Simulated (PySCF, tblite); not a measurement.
# C₆H₁₄GaN: geometry, infrared bands and NMR shifts

Aim: predict the infrared bands and NMR shifts of C₆H₁₄GaN (`C=C1CC[N@@+](C)([GaH3-])C1`).

Computed with tblite 0.8.0 and PySCF 2.14.0, with density-fitted response routines of our own, on a single molecule in the gas phase. Atoms count from 0, in the outputs and in this text.

## Step 1: The molecule as given

22 atoms, charge 0, multiplicity 1; geometry from: force field or distance geometry start.

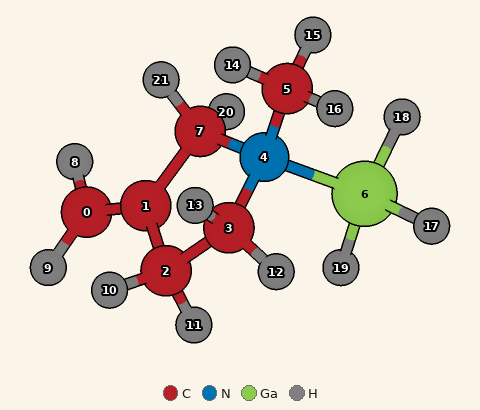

As it starts; carbon red, nitrogen blue, gallium green, hydrogen grey, atoms numbered.

## Step 2: Geometry optimisation with GFN2-xTB

The job: settings as JSON, then the geometry in Å.

```
{"job": {"kind": "relax", "xc": "GFN2-xTB", "basis": "xTB"}, "charge": 0, "multiplicity": 1}
C     -2.845000    -0.137100    -0.548600
C     -1.568100    -0.283600    -0.246000
C     -0.782500    -1.531700    -0.468600
C      0.533800    -1.223800     0.214000
N      0.661000     0.240500     0.347600
C      1.416200     0.616000     1.546100
Ga     1.598300     0.957300    -1.224600
C     -0.716200     0.766100     0.398500
H     -3.356100     0.800500    -0.343900
H     -3.414200    -0.946300    -1.002800
H     -1.297700    -2.411600    -0.020000
H     -0.647300    -1.683700    -1.561100
H      1.379300    -1.687300    -0.321500
H      0.510600    -1.712200     1.226000
H      0.926200     0.240800     2.472200
H      1.491800     1.724500     1.648800
H      2.451800     0.200000     1.512800
H      3.070800     0.307200    -1.301200
H      1.711900     2.558100    -1.086000
H      0.778000     0.581800    -2.545900
H     -0.834400     1.736500    -0.138400
H     -1.078400     0.907200     1.441800
```

The run is started by

```
$ OMP_NUM_THREADS=1 python probes_run.py task.json out
```

One launch serves the whole session: the jobs run in the order shown.

Standard output:

```text
step      E/eV     max force
  0    -655.34358    1.886
  1    -655.47845    1.407
  2    -655.58196    0.590
  3    -655.61686    0.521
  4    -655.63790    0.418
  5    -655.64706    0.208
  6    -655.65417    0.214
  7    -655.66216    0.277
  8    -655.66842    0.300
  9    -655.67307    0.163
 10    -655.67512    0.097
 11    -655.67672    0.116
 12    -655.67899    0.205
 13    -655.68247    0.253
 14    -655.68649    0.210
 15    -655.68958    0.117
 16    -655.69136    0.098
 17    -655.69253    0.111
 18    -655.69376    0.106
 19    -655.69524    0.089
 20    -655.69679    0.098
 21    -655.69836    0.103
 22    -655.69994    0.091
 23    -655.70149    0.073
 24    -655.70291    0.084
 25    -655.70426    0.103
 26    -655.70589    0.110
 27    -655.70820    0.112
 28    -655.71115    0.127
 29    -655.71390    0.128
 30    -655.71588    0.098
 31    -655.71734    0.091
 32    -655.71890    0.103
 33    -655.72073    0.104
 34    -655.72241    0.096
 35    -655.72368    0.087
 36    -655.72469    0.077
 37    -655.72558    0.075
 38    -655.72626    0.076
 39    -655.72676    0.054
 40    -655.72720    0.051
 41    -655.72766    0.055
 42    -655.72805    0.053
 43    -655.72830    0.030
 44    -655.72847    0.037
 45    -655.72863    0.030
 46    -655.72886    0.038
 47    -655.72907    0.032
 48    -655.72923    0.032
 49    -655.72940    0.032
 50    -655.72961    0.051
 51    -655.72986    0.051
 52    -655.73011    0.036
 53    -655.73037    0.039
 54    -655.73071    0.049
 55    -655.73123    0.079
 56    -655.73195    0.084
 57    -655.73279    0.069
 58    -655.73364    0.081
 59    -655.73449    0.078
 60    -655.73539    0.090
 61    -655.73633    0.083
 62    -655.73731    0.087
 63    -655.73827    0.085
 64    -655.73916    0.085
 65    -655.73998    0.070
 66    -655.74076    0.070
 67    -655.74157    0.065
 68    -655.74233    0.079
 69    -655.74289    0.071
 70    -655.74359    0.065
 71    -655.74419    0.055
 72    -655.74477    0.045
 73    -655.74503    0.038
 74    -655.74525    0.027
 75    -655.74535    0.022
 76    -655.74545    0.021
 77    -655.74552    0.018
 78    -655.74560    0.022
 79    -655.74567    0.024
 80    -655.74576    0.023
 81    -655.74586    0.021
 82    -655.74594    0.020
 83    -655.74600    0.019
 84    -655.74605    0.020
 85    -655.74611    0.017
 86    -655.74617    0.016
 87    -655.74621    0.014
 88    -655.74623    0.011
 89    -655.74625    0.009
```

The steps of the relaxation: (not every step is listed)

| step | energy from step 0 (eV) | largest force (eV/Å) |
| --- | --- | --- |
| 0 | 0.0000 | 1.8865 |
| 1 | -0.1349 | 1.4075 |
| 2 | -0.2384 | 0.5904 |
| 3 | -0.2733 | 0.5207 |
| 4 | -0.2943 | 0.4179 |
| 5 | -0.3035 | 0.2075 |
| 6 | -0.3106 | 0.2135 |
| 7 | -0.3186 | 0.2771 |
| 8 | -0.3248 | 0.2998 |
| 15 | -0.3460 | 0.1175 |
| 22 | -0.3564 | 0.0908 |
| 29 | -0.3703 | 0.1281 |
| 36 | -0.3811 | 0.0767 |
| 43 | -0.3847 | 0.0305 |
| 50 | -0.3860 | 0.0506 |
| 57 | -0.3892 | 0.0693 |
| 64 | -0.3956 | 0.0848 |
| 71 | -0.4006 | 0.0551 |
| 78 | -0.4020 | 0.0216 |
| 84 | -0.4025 | 0.0198 |
| 85 | -0.4025 | 0.0171 |
| 86 | -0.4026 | 0.0158 |
| 87 | -0.4026 | 0.0138 |
| 88 | -0.4026 | 0.0112 |
| 89 | -0.4027 | 0.0091 |

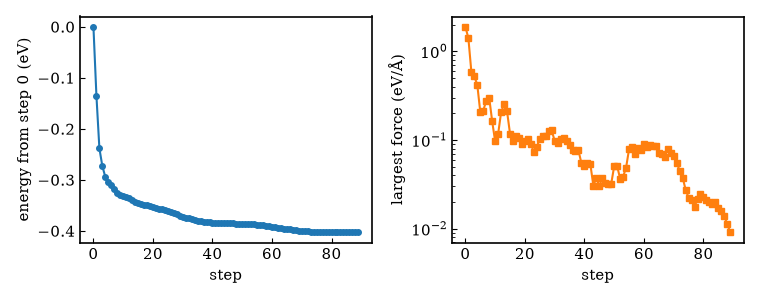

Energy and force, step by step.

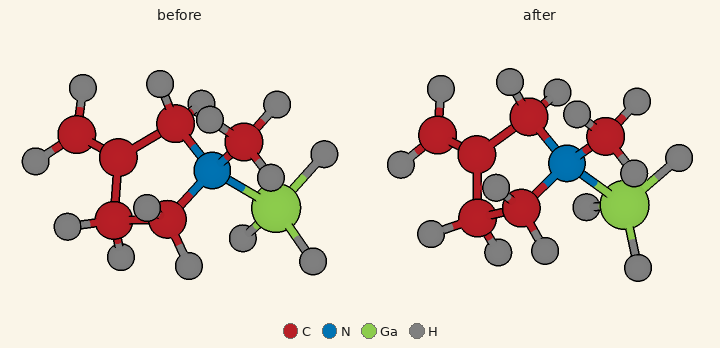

Before and after, at one scale.

Close pairs (by a distance rule), those that changed most:

| bond | before (Å) | after (Å) | change (Å) |
| --- | --- | --- | --- |
| N4–Ga6 | 1.966 | 2.081 | +0.115 |
| Ga6–H17 | 1.611 | 1.537 | -0.074 |
| Ga6–H18 | 1.611 | 1.537 | -0.074 |
| Ga6–H19 | 1.600 | 1.533 | -0.067 |
| C2–H10 | 1.114 | 1.089 | -0.025 |
| C3–H13 | 1.124 | 1.099 | -0.025 |
| C5–H15 | 1.116 | 1.091 | -0.024 |
| C5–H16 | 1.117 | 1.093 | -0.024 |

The final coordinates are the input of the step that follows.

## Step 3: Infrared spectrum with GFN2-xTB

The job: settings as JSON, then the geometry in Å.

```
{"job": {"kind": "ir", "xc": "GFN2-xTB", "basis": "xTB"}, "charge": 0, "multiplicity": 1}
C     -2.763677    -0.126448    -0.711802
C     -1.522338    -0.284248    -0.292171
C     -0.636738    -1.479654    -0.524304
C      0.511728    -1.241559     0.445648
N      0.642989     0.215601     0.437650
C      1.488320     0.698734     1.516395
Ga     1.405556     0.891974    -1.376357
C     -0.734052     0.703203     0.526274
H     -3.320730     0.772509    -0.510826
H     -3.266097    -0.889893    -1.279806
H     -1.152227    -2.425423    -0.361982
H     -0.255876    -1.459296    -1.553426
H      1.450076    -1.701946     0.126373
H      0.256780    -1.596129     1.454464
H      1.128421     0.356596     2.493297
H      1.508379     1.789809     1.498065
H      2.506373     0.335653     1.356533
H      2.513640    -0.147123    -1.611602
H      1.877029     2.298474    -0.974603
H      0.231441     0.882528    -2.361497
H     -0.796929     1.724681     0.132619
H     -1.082477     0.701344     1.570208
```

Standard output:

```text
mode    cm-1     km/mol
  1      62.0      0.87
  2      78.0      0.62
  3     153.1      0.32
  4     173.3     10.51
  5     194.8      5.41
  6     230.4      6.81
  7     251.0      1.89
  8     288.0      0.26
  9     394.9      2.65
 10     416.6      3.13
 11     457.5     38.46
 12     489.2     69.89
 13     505.0     70.31
 14     551.1     20.57
 15     591.3      7.24
 16     687.2      2.74
 17     709.2    426.62
 18     731.9    372.77
 19     776.0    314.80
 20     832.1      1.88
 21     884.7      4.93
 22     899.4     28.14
 23     922.7     17.76
 24     942.9      0.86
 25     983.8      1.34
 26    1011.5      4.56
 27    1043.4      1.63
 28    1056.9      5.33
 29    1098.4      4.20
 30    1138.0      1.36
 31    1148.9     18.04
 32    1172.3      7.83
 33    1222.1     16.36
 34    1241.7     12.52
 35    1244.6      9.94
 36    1269.7      3.91
 37    1295.6      1.54
 38    1322.0      6.58
 39    1408.1      0.30
 40    1412.0      1.56
 41    1432.3     11.94
 42    1449.5      4.84
 43    1466.0     12.35
 44    1466.7      6.64
 45    1472.2      3.02
 46    1483.1      2.35
 47    1743.2     18.54
 48    1829.5    452.31
 49    1838.4    458.23
 50    2864.6     36.21
 51    2885.8     40.05
 52    2904.7     40.54
 53    2913.6     20.35
 54    2931.4     58.13
 55    2960.4     16.95
 56    2977.0     17.61
 57    2990.3     11.58
 58    3006.0     23.93
 59    3111.6      9.97
 60    3138.8     23.46
```

Which atoms move in the most intense modes:

| cm⁻¹ | km/mol | atoms |
| --- | --- | --- |
| 489 | 69.9 | H19 44 %, H17 31 % |
| 505 | 70.3 | H18 56 %, H17 20 %, H19 14 % |
| 709 | 426.6 | H17 38 %, H19 33 %, H18 25 % |
| 732 | 372.8 | H17 61 %, H18 27 % |
| 776 | 314.8 | H19 54 %, H18 42 % |
| 1830 | 452.3 | H18 57 %, H17 40 % |
| 1838 | 458.2 | H19 67 %, H17 22 % |
| 2931 | 58.1 | H14 93 % |

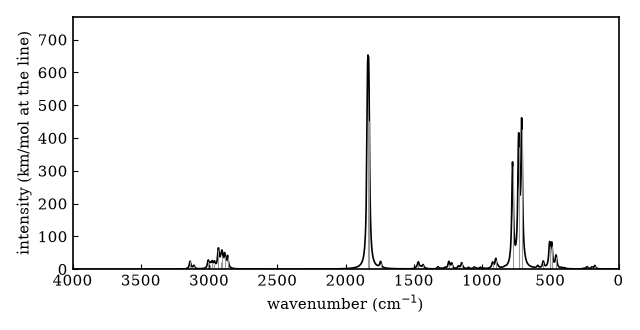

The infrared spectrum from these modes, unscaled. Lines are broadened to a width of 14 cm⁻¹ (Lorentzian).

## Step 4: Nuclear shieldings: PBE0/pcSseg-1

The job, as its differences from that of step 3:

```diff
@@ -1,2 +1,2 @@
-{"job": {"kind": "ir", "xc": "GFN2-xTB", "basis": "xTB"}, "charge": 0, "multiplicity": 1}
+{"job": {"kind": "nmr", "xc": "PBE0", "basis": "pcSseg-1"}, "charge": 0, "multiplicity": 1}
 C     -2.763677    -0.126448    -0.711802
```

Method: GIAO PBE0/pcSseg-1 NMR shielding, non-relativistic, gas phase.

Standard output:

```text
coarse grid: 78224 points
cycle   1  E = -2215.6985185253  dE =  4.416e-01  |g| = 9.551e-01  |ddm| = 4.239e+00
cycle   2  E = -2215.6768118260  dE =  2.171e-02  |g| = 1.043e+00  |ddm| = 1.071e+00
cycle   3  E = -2215.7806521810  dE = -1.038e-01  |g| = 1.103e-01  |ddm| = 6.369e-01
cycle   4  E = -2215.7819725750  dE = -1.320e-03  |g| = 5.928e-02  |ddm| = 1.489e-01
cycle   5  E = -2215.7828089490  dE = -8.364e-04  |g| = 1.260e-02  |ddm| = 6.186e-02
cycle   6  E = -2215.7828413739  dE = -3.242e-05  |g| = 2.919e-03  |ddm| = 1.330e-02
cycle   7  E = -2215.7828434211  dE = -2.047e-06  |g| = 8.180e-04  |ddm| = 3.120e-03
final grid: 166744 points
cycle   8  E = -2215.7827238977  dE = -6.577e-08  |g| = 1.192e-03  |ddm| = 4.222e-03
cycle   9  E = -2215.7827235025  dE =  3.952e-07  |g| = 1.835e-03  |ddm| = 2.211e-03
cycle  10  E = -2215.7827242025  dE = -7.001e-07  |g| = 1.013e-04  |ddm| = 1.305e-03
cycle  11  E = -2215.7827242050  dE = -2.467e-09  |g| = 2.928e-05  |ddm| = 1.281e-04
cycle  12  E = -2215.7827242052  dE = -1.737e-10  |g| = 1.131e-05  |ddm| = 3.313e-05
converged SCF energy = -2215.7827242052

GIAO shielding tensors (ppm)
atom      isotropic    diamagn.    paramagn.     s11        s22        s33       span
  0 C       71.326     249.276    -177.950    -41.034     89.139    165.872    206.907
  1 C       32.263     263.833    -231.570    -80.854     51.256    126.388    207.243
  2 C      150.347     250.564    -100.218    128.672    153.244    169.124     40.452
  3 C      124.582     249.799    -125.217     95.147    111.908    166.691     71.545
  4 N      205.635     324.241    -118.606    160.800    217.722    238.383     77.583
  5 C      139.532     245.989    -106.457    106.153    129.517    182.926     76.773
  6 Ga    1439.459    2640.019   -1200.560   1342.091   1393.195   1583.091    241.000
  7 C      121.018     249.832    -128.814     92.918    111.658    158.478     65.560
  8 H       26.220      30.273      -4.053     22.515     24.697     31.448      8.933
  9 H       26.188      29.531      -3.343     22.629     24.591     31.346      8.717
 10 H       29.155      30.775      -1.620     24.801     26.948     35.716     10.915
 11 H       28.178      30.814      -2.636     24.214     27.695     32.624      8.410
 12 H       28.252      31.710      -3.458     24.535     26.461     33.760      9.225
 13 H       29.363      32.158      -2.795     24.385     28.365     35.339     10.953
 14 H       29.800      29.922      -0.122     25.573     27.032     36.794     11.221
 15 H       28.578      29.779      -1.201     23.768     26.677     35.288     11.520
 16 H       28.652      29.477      -0.825     23.918     26.605     35.432     11.513
 17 H       27.856      31.099      -3.244     20.710     24.819     38.038     17.328
 18 H       27.815      31.067      -3.253     20.758     24.763     37.923     17.165
 19 H       27.640      30.993      -3.353     19.904     26.157     36.858     16.954
 20 H       27.672      32.359      -4.687     23.685     26.926     32.405      8.720
 21 H       28.723      32.256      -3.533     23.962     28.086     34.122     10.160
```

Run time: 1.7 min. Hardware: 1 thread of Arm Neoverse N1, shared host; peak memory 1.1 GiB.

The references, computed at this level on geometries of the same kind, shield at (ppm): 1H TMS 31.72, 13C TMS 186.9, 15N NH3 267.7. Their shielding less the atom's gives the shift. The references are single molecules in the gas phase, so shifts against H2O, NH3, PH3, H3PO4 or CFCl3 are not on the usual liquid scales and can be off by tens of ppm. Atoms listed in one row are averaged.

| atoms | environment | σ (ppm) | δ (ppm) |
| --- | --- | --- | --- |
| C1 | fully substituted alkene carbon | 32.3 | 154.7 |
| C0 | terminal =CH2 carbon | 71.3 | 115.6 |
| C7 | allylic sp3 CH2 bonded to N | 121.0 | 65.9 |
| C3 | sp3 CH2 bonded to N | 124.6 | 62.3 |
| C5 | methyl carbon bonded to N | 139.5 | 47.4 |
| C2 | allylic sp3 CH2 | 150.3 | 36.6 |
| H9 | hydrogen on a terminal =CH2 carbon | 26.19 | 5.53 |
| H8 | hydrogen on a terminal =CH2 carbon | 26.22 | 5.50 |
| H20 | hydrogen on an allylic sp3 CH2 bonded to N | 27.67 | 4.04 |
| H17, H18, H19 | hydrogen on a Ga bonded to N | 27.77 | 3.95 |
| H11 | hydrogen on an allylic sp3 CH2 | 28.18 | 3.54 |
| H12 | hydrogen on an sp3 CH2 bonded to N | 28.25 | 3.47 |
| H21 | hydrogen on an allylic sp3 CH2 bonded to N | 28.72 | 2.99 |
| H14, H15, H16 | hydrogen on a methyl carbon bonded to N | 29.01 | 2.71 |
| H10 | hydrogen on an allylic sp3 CH2 | 29.15 | 2.56 |
| H13 | hydrogen on an sp3 CH2 bonded to N | 29.36 | 2.35 |
| N4 | donor nitrogen of a Lewis adduct | 205.6 | 62.1 |
| Ga6 | Ga bonded to N, 3 H | 1439 | – |

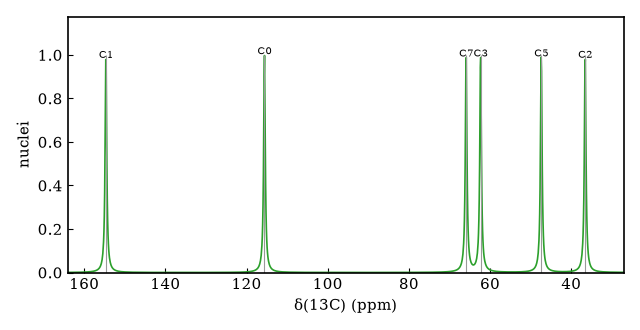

13C lines at the computed shifts, without couplings. Lines are broadened to a width of 0.47 ppm (Lorentzian).

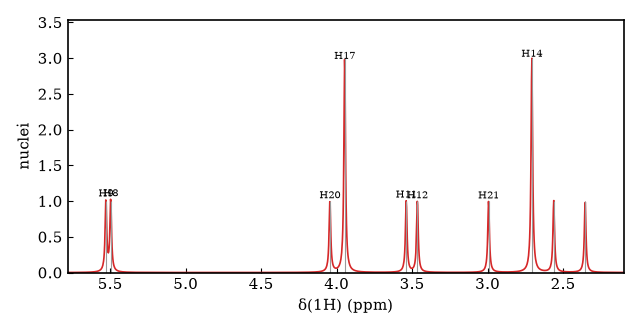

1H lines at the computed shifts, without couplings. Lines are broadened to a width of 0.01 ppm (Lorentzian).

Charges from the same density, by scheme (e):

| atoms | Mulliken | IAO | Hirshfeld | ESP fit |
| --- | --- | --- | --- | --- |
| C0 | -0.03 | -0.33 | -0.11 | -0.61 |
| C1 | -0.44 | 0.02 | 0.01 | 0.20 |
| C2 | -0.14 | -0.27 | -0.07 | -0.15 |
| C3 | 0.00 | -0.15 | -0.01 | -0.21 |
| N4 | -0.82 | -0.16 | -0.02 | -0.01 |
| C5 | -0.07 | -0.30 | -0.06 | -0.50 |
| Ga6 | 0.25 | 0.18 | 0.21 | 0.52 |
| C7 | 0.12 | -0.16 | -0.02 | -0.15 |

IAO charges:

C0 -0.33; C1 0.02; C2 -0.27; C3 -0.15; N4 -0.16; C5 -0.30; Ga6 0.18; C7 -0.16; H8 0.15; H9 0.15; H10 0.16; H11 0.17; H12 0.16; H13 0.13; H14 0.13; H15 0.17; H16 0.16; H17 -0.17; H18 -0.17; H19 -0.16; H20 0.16; H21 0.14

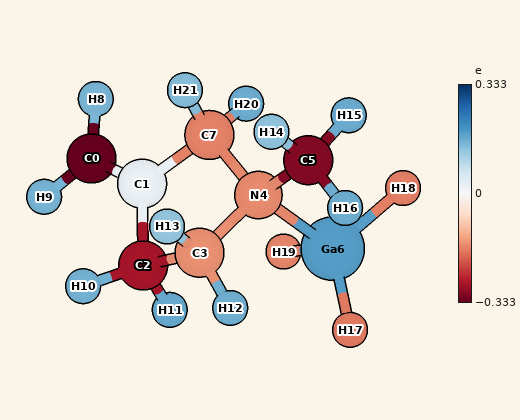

IAO charges, as colours on the atoms.

Mayer bond orders: C0–C1 2.05, C1–C2 1.01, C2–C3 1.05, C3–N4 0.89, N4–C5 0.93, N4–Ga6 0.26, N4–C7 0.89, C7–C1 1.00.

Ring of atoms C1, C2, C3, N4, C7: NICS(0) -5.1, NICS(1) -4.1, NICS(1)zz -6.9 ppm (means of both faces).

## Step 5: Results

| quantity | value |
| --- | --- |
| strongest single infrared mode (GFN2-xTB) | 1838 cm⁻¹, 458 km/mol |
| zero-point energy (GFN2-xTB) | 111.7 kcal/mol |
| 13C shifts against TMS (PBE0/pcSseg-1) | 154.7, 115.6, 65.9, 62.3, 47.4, 36.6 ppm |
| 1H shifts against TMS (PBE0/pcSseg-1, means over atoms taken as alike) | 5.53, 5.50, 4.04, 3.95, 3.54, 3.47, 2.99, 2.71, 2.56, 2.35 ppm |
| 15N shifts against NH3 (PBE0/pcSseg-1) | 62.1 ppm |
| shieldings of Ga (PBE0/pcSseg-1) | Ga6 1439.5 ppm |

Over 89 steps the energy fell by 0.403 eV; of the close pairs, N4–Ga6 changed most, 1.966 to 2.081 Å. No mode is imaginary among the 60: a minimum at this level. The strongest single mode, at 1838 cm⁻¹, moves mainly H19. GFN2-xTB is a fitted tight-binding method: band positions and strengths are rough. Its intensities can rank the bands wrongly. C1 (fully substituted alkene carbon) lies farthest downfield among carbon, at 154.7 ppm; an sp2 carbon of a C=C bond. At PBE0/pcSseg-1: The largest span, 241 ppm, is at Ga6, where the paramagnetic term is -1201 ppm. Spin-orbit coupling is left out, which matters for shieldings and couplings at and beside the heavy atoms.
